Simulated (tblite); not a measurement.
**Run report: CHCuP (charge +1), frequency calculation**

- system: CHCuP, charge +1
- method: GFN2-xTB harmonic vibrations, gas phase (tblite 0.8.0)

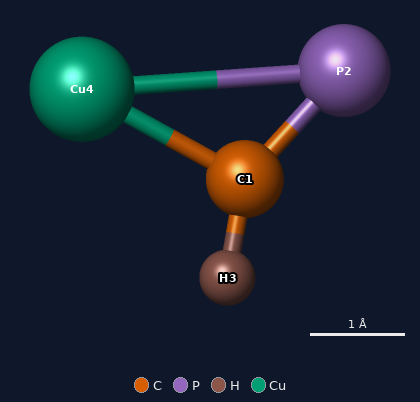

**Figure 1.** The structure as given in the input (ball-and-stick view, seen at a tilt; atoms are numbered from 1 in the order of the input). Sticks mark near contacts. Bond lengths as drawn: Cu–P 2.84 Å, C–Cu 2.00 Å, C–H 1.07 Å and C–P 1.58 Å.

## Summary

```csv
quantity,value
outcome,converged
total energy,−232.5792 eV
zero-point energy,8.9670 kcal/mol
hardware,"1 CPU thread, shared host"
peak memory,0.4 GiB
```

## The input
```
{"job": {"kind": "ir", "xc": "GFN2-xTB", "basis": "xTB"}, "charge": 1, "multiplicity": 1}
C     -0.145062     0.212277    -0.040243
P      1.391805    -0.102533     0.171003
H     -1.136801    -0.172924    -0.171812
Cu    -0.233251     2.210699    -0.073072
```

The first line tells a small driver script what to run in tblite; the rest is the geometry in Å.

Launch command:
```bash
OMP_NUM_THREADS=1 python <driver script> task.json out
```

## The program's output
```
mode    cm-1     km/mol
  1      75.1      0.07
  2     376.1      0.39
  3     604.9     67.12
  4     731.9     63.37
  5    1355.7     14.35
  6    3128.7     42.14
ZPE 37.518  H(298)-E 51.066  G(298)-E -35.965 kJ/mol  S 291.90 J/(mol K)
```

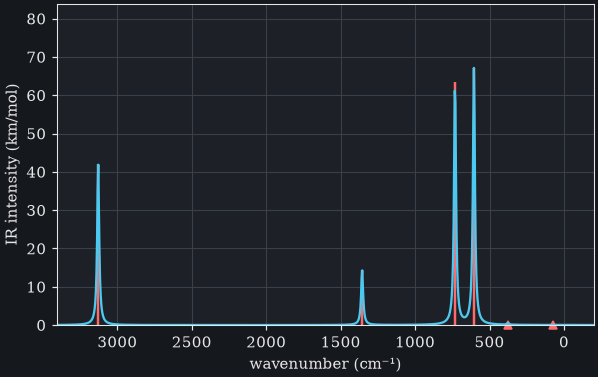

**Figure 2.** Harmonic infrared spectrum, unscaled: sticks (degenerate modes added up, dark ones marked on the axis) with a Lorentzian envelope of 16 cm⁻¹ full width, scaled to the tallest stick. 6 modes from 75 to 3129 cm⁻¹, none imaginary. The strongest line is at 605 cm⁻¹ (67 km/mol). All modes, in cm⁻¹ (km/mol): 75 (0.1), 376 (0.4), 605 (67), 732 (63), 1356 (14.3), 3129 (42).

Cost: a run of the GFN2-xTB harmonic vibrations calculation behind this (4 atoms in its input) took 0.16 s (wall time) on one thread of Arm Neoverse N1. The machine was shared with other jobs.
